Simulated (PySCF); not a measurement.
# C3H11NSi2: NMR shifts, electronic excitations and K edges in gas and solvents, part 2 of 2

PySCF 2.14.0. Atoms count from 0. The steps go on from the part before.

## Step 8: K-edge absorption: BHandHLYP/def2-SVPD+aug-pcX-1+pcseg-1

Job settings and geometry (Å):

```
{"job": {"kind": "xas", "xc": "BHandHLYP", "basis": {"default": "aug-pcX-1", "H": "pcseg-1", "Si": "def2-SVPD"}}, "charge": 0, "multiplicity": 1}
C     -3.078398     0.821329    -0.083048
N     -1.832775     0.092267    -0.055780
Si    -1.052112    -0.604626    -1.434856
C      0.780331    -0.727642    -1.052898
C      1.365788    -0.016206    -0.072325
Si     3.185007    -0.110518     0.357576
H     -3.124841     1.561275     0.733576
H     -3.980529     0.183651    -0.005070
H     -3.161253     1.383264    -1.026429
H     -1.635182    -0.337770     0.842153
H     -1.522641    -1.974446    -1.839306
H     -1.335146     0.305252    -2.589626
H      1.398208    -1.415763    -1.648537
H      0.725983     0.664930     0.509225
H      3.839134     1.226266     0.200981
H      3.373338    -0.535897     1.780449
H      3.855262    -1.096923    -0.543308
```

With the program's defaults for keys left out, this is: core-valence-separated TDA BHandHLYP/aug-pcX-1 H:pcseg-1 Si:def2-SVPD, K edges, non-relativistic, gas phase.

Log:

```text
coarse grid: 14392 points
cycle   1  E = -754.2317989454  dE =  2.341e-01  |g| = 3.671e-01  |ddm| = 4.240e+00
cycle   2  E = -754.2479155691  dE = -1.612e-02  |g| = 3.050e-01  |ddm| = 7.346e-01
cycle   3  E = -754.2679666789  dE = -2.005e-02  |g| = 6.076e-02  |ddm| = 3.141e-01
cycle   4  E = -754.2687393745  dE = -7.727e-04  |g| = 1.841e-02  |ddm| = 7.306e-02
cycle   5  E = -754.2688190392  dE = -7.966e-05  |g| = 3.973e-03  |ddm| = 2.234e-02
cycle   6  E = -754.2688231226  dE = -4.083e-06  |g| = 9.666e-04  |ddm| = 5.855e-03
final grid: 127560 points
cycle   7  E = -754.3446873955  dE = -4.636e-05  |g| = 2.908e-03  |ddm| = 3.723e-02
cycle   8  E = -754.3446875240  dE = -1.285e-07  |g| = 2.727e-03  |ddm| = 6.744e-03
cycle   9  E = -754.3446892641  dE = -1.740e-06  |g| = 3.378e-04  |ddm| = 2.612e-03
cycle  10  E = -754.3446892841  dE = -2.004e-08  |g| = 1.866e-04  |ddm| = 4.623e-04
cycle  11  E = -754.3446892927  dE = -8.515e-09  |g| = 2.590e-05  |ddm| = 1.921e-04
cycle  12  E = -754.3446892928  dE = -1.887e-10  |g| = 1.378e-05  |ddm| = 4.437e-05
converged SCF energy = -754.3446892928

C K edge
   eV          f      from atoms
  281.885   0.04692   C3
  281.919   0.06708   C4
  285.870   0.02006   C3 C4
  285.882   0.00206   C4 C3
  286.099   0.01155   C0
  286.292   0.00280   C3
  286.393   0.02696   C4
  286.703   0.02158   C3
  286.741   0.01636   C0
  286.764   0.00207   C4
  286.834   0.01277   C0
  286.977   0.03037   C0
  287.062   0.00367   C4
  287.147   0.00057   C4 C3
  287.156   0.00755   C3 C4
  287.289   0.00189   C4

N K edge
   eV          f      from atoms
  399.154   0.01133   N1
  399.672   0.00962   N1
  400.602   0.00892   N1
  400.763   0.00816   N1
  400.938   0.01221   N1
  401.234   0.00054   N1
  401.671   0.00718   N1
  401.851   0.00713   N1
```

Wall time 38 s (1 thread, shared host).

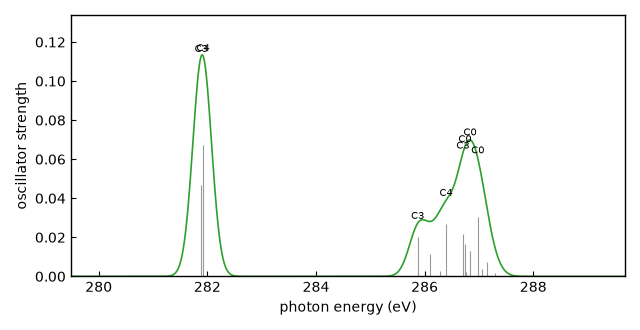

The C K edge. Lines are broadened to a width of 0.40 eV (Gaussian).

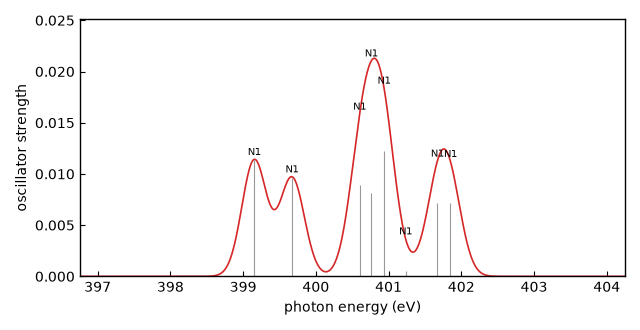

The N K edge. Lines are broadened to a width of 0.40 eV (Gaussian).

## Step 9: Run by run: NMR shifts

Shifts (ppm) of some atoms, chosen among heavy atoms and hydrogens apart, with basis size and wall time:

```
                             run     C3     C4    C0   H12     H9    N1    Si2  functions  time
        PBE0/pcSseg-1 in benzene  162.4  154.0  33.0  7.15  -0.45  12.9  -38.2        171  50 s
PBE0/pcSseg-1 in tetrahydrofuran  163.0  154.7  33.2  7.21  -0.23  13.3  -38.5        171  37 s
```

The continuum's effect on the ground state:

| solvent | ε | polarisation energy (Eh) | μ (D) |
| --- | --- | --- | --- |
| benzene | 2.27 | -0.0016 | 1.43 |
| tetrahydrofuran | 7.43 | -0.0031 | 1.52 |

## Step 10: Run by run: electronic excitations

Excitations and ground-state properties, with basis size and wall time:

```csv
run,lowest singlet (eV),brightest (eV),f,gap (eV),α (Å³),μ (D),functions,time
CAM-B3LYP/def2-SVPD,5.50,6.60,0.518,8.41,15.24,1.18,216,69 s
CAM-B3LYP/def2-SVPD in benzene,5.46,6.46,0.663,8.36,17.30,1.31,216,56 s
CAM-B3LYP/def2-SVPD in tetrahydrofuran,5.44,6.48,0.644,8.33,19.35,1.42,216,51 s
```

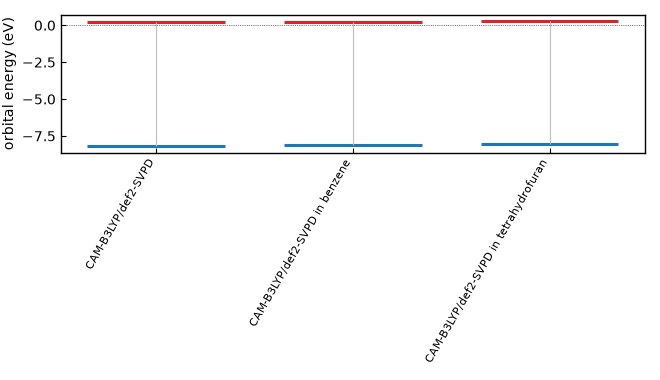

HOMO (blue) and LUMO (red) run by run.

The continuum's effect on the ground state:

| solvent | ε | polarisation energy (Eh) | μ (D) |
| --- | --- | --- | --- |
| benzene | 2.27 | -0.0015 | 1.31 |
| tetrahydrofuran | 7.43 | -0.0030 | 1.42 |

## Step 11: What came out

This closing draws on all 2 parts.

| quantity | value |
| --- | --- |
| point group | C1 |
| rotational constants (main isotopes) | 5.38, 0.82, 0.74 GHz |
| ¹³C shifts against TMS (PBE0/pcSseg-1, benzene) | 162.4, 154.0, 33.0 ppm |
| ¹H shifts against TMS (PBE0/pcSseg-1, benzene, means over atoms taken as alike) | 7.28, 7.15, 4.79, 4.19, 2.76, -0.45 ppm |
| ¹⁵N shifts against NH3 (PBE0/pcSseg-1, benzene) | 12.9 ppm |
| ²⁹Si shifts against TMS (PBE0/pcSseg-1, benzene) | -38.2, -65.6 ppm |
| lowest singlet (CAM-B3LYP/def2-SVPD) | 5.50 eV (225 nm), f = 0.009 |
| brightest single state of those computed | state 4, 6.60 eV, f = 0.518 |
| C K edge | first line 281.88 eV, strongest 281.92 eV (f = 0.067) |
| N K edge | first line 399.15 eV, strongest 400.94 eV (f = 0.012) |
| range of the shift of C3 | 162.4 to 163.0 ppm |
| range of the lowest singlet | 5.44 to 5.50 eV |

The optimisation took 8 steps and gained 0.115 eV; among the close pairs (by a distance rule), Si5–H16 changed most, from 1.464 to 1.495 Å. At PBE0/pcSseg-1: The widest tensor belongs to C4: span 282 ppm, with a paramagnetic part of -229 ppm. The lowest singlet, at 5.50 eV, is HOMO→LUMO 0.87, HOMO−2→LUMO 0.09 and is weak; of the 6 states computed, the strongest absorption comes from state 4 at 6.60 eV. At the C edge the strongest single line lifts a 1s electron of C4 into LUMO (weight 0.84), 0.0 eV above the first line. At the N edge the strongest single line lifts a 1s electron of N1 into several orbitals, led by LUMO+4 (weight 0.20), 1.8 eV above the first line. Absolute edge energies from this method are off by several eV; spacings are better. Across the 2 runs the shift of C3 moves most, between 162.4 (PBE0/pcSseg-1 in benzene) and 163.0 ppm (PBE0/pcSseg-1 in tetrahydrofuran). Part of that comes from the computed reference. The continuum holds electrostatics alone: no hydrogen bonds to the solvent, and the gas-phase geometry is kept. The lowest singlet runs from 5.44 eV (CAM-B3LYP/def2-SVPD in tetrahydrofuran) to 5.50 eV (CAM-B3LYP/def2-SVPD), while the orbital gap spans 8.33 to 8.41 eV. The lowest state need not be the same one in every run.
